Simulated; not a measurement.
# Ga: what a guessed cell relaxes into

The task: take a trial cell of Ga to zero force and stress.

Computed with an electronic-structure code (DFT PBE, scalar-relativistic, plane waves, PAW, unless a step's input says otherwise).

### Step 1. The system as given

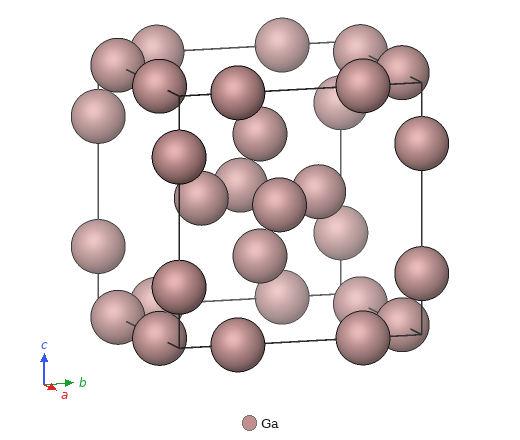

The starting structure, seen slightly off an axis (gallium pink). Atoms on the faces are drawn again on the opposite ones. The cell drawn here is the conventional one.

Structure file:

```cif
data_structure
_symmetry_space_group_name_H-M 'Im-3m'
_symmetry_Int_Tables_number 229
_cell_length_a 6.6665
_cell_length_b 6.6665
_cell_length_c 6.6665
_cell_angle_alpha 90.000
_cell_angle_beta 90.000
_cell_angle_gamma 90.000
_cell_volume 296.27
loop_
_atom_site_label
_atom_site_type_symbol
_atom_site_symmetry_multiplicity
_atom_site_Wyckoff_symbol
_atom_site_fract_x
_atom_site_fract_y
_atom_site_fract_z
_atom_site_occupancy
Ga1 Ga 12 e 0.24200 0.00000 0.00000 1
```

A structure generator made this guess: 5-connected net of one element (Im-3m, No. 229). Lengths come from tabulated atomic sizes and are only a guess.

### Step 2. The guess as it stands, on a coarse mesh

File input.yaml:

```yaml
crystal:
  lattice:
    - [-3.33322954, 3.33322954, 3.33322954]
    - [3.33322954, -3.33322954, 3.33322954]
    - [3.33322954, 3.33322954, -3.33322954]
  atoms:
    - { symbol: Ga, position: [0.0, 0.242, 0.242] }
    - { symbol: Ga, position: [0.242, 0.0, 0.242] }
    - { symbol: Ga, position: [0.0, 0.758, 0.758] }
    - { symbol: Ga, position: [0.758, 0.0, 0.758] }
    - { symbol: Ga, position: [0.242, 0.242, 0.0] }
    - { symbol: Ga, position: [0.758, 0.758, 0.0] }
basis:
  ecutwfc: 420
kpoints:
  mp_grid: { grid: [4, 4, 4] }
hamiltonian:
  xc: pbe
scf:
  occupations: { method: gaussian, width: 0.1 }
  lower_state_search: "off"
output:
  forces: true
  stress: true
  eigenvalues: true
```

Command:

```sh
$ dft run input.yaml --threads 1 --pin off --max-ram 2560MiB --backend cpu --events-out ev --progress --plain --runs-dir out
```

Standard output (excerpt; [...] marks lines left out):

```text
Warning: RAYON_NUM_THREADS=1 ignored (pool sized by the plan → 1); use --threads N
[...]
Pseudopotentials: kind: paw
Pseudopotential: Ga, paw, valence charge 13, recommended cutoff 420 eV (normal), Ga.paw
Functional definition: PBE
[...]
Crystal: 6 atoms, lattice volume = 148.134 Å³
Basis set: ecut = 420 eV, 2899 PW (Γ), exchange–correlation on 80×80×80 points (8 copies of the dense FFT grid, shifted against one another)
Bands: 47, of which v1, the nominal top of the filled ones, is band 39 counted from 1 (38 counted from 0)
Symmetry: 48 space group operations
Space group: Im-3m (ITA 229), of the structure as read, at distance tolerance 5.3e-5 Å
k-points: 8 of 64
[...]
SCF converged after 7 iterations
Free energy (F): -22689.828408 eV
[...]
E sigma→0 (E₀):  -22689.827268 eV
Entropy (-TS):   -0.002281 eV (-0.380 meV/atom)
Fermi energy:    5.727170 eV
[...]
--- Forces (eV/Å), atoms counted from 1 ---
  atom   1  Ga     7.53609070    -0.00000000    -0.00000000
  atom   2  Ga     0.00000000     7.53609070    -0.00000000
  atom   3  Ga    -7.53609070     0.00000000     0.00000000
  atom   4  Ga    -0.00000000    -7.53609070     0.00000000
  atom   5  Ga     0.00000000     0.00000000     7.53609070
  atom   6  Ga    -0.00000000     0.00000000    -7.53609070
[...]
--- Stress (GPa, compression-positive) ---
       21.247431      -0.000000      -0.000000
        0.000000      21.247431      -0.000000
       -0.000000       0.000000      21.247431
  P = ⅓ Tr σ = 21.2474 GPa (212.474 kbar)
--- Band table (eV; the first three rows and the last of 8) ---
[...]
```

It took 3 s on 1 thread of Arm Neoverse V2, shared host; peak memory 0.37 GiB.

From the probe: pressure 21.2 GPa, largest force 7.54 eV/Å, gap on this mesh none (metal). A cheap, loose relaxation comes first.

(Continued in part 2 of 3.)
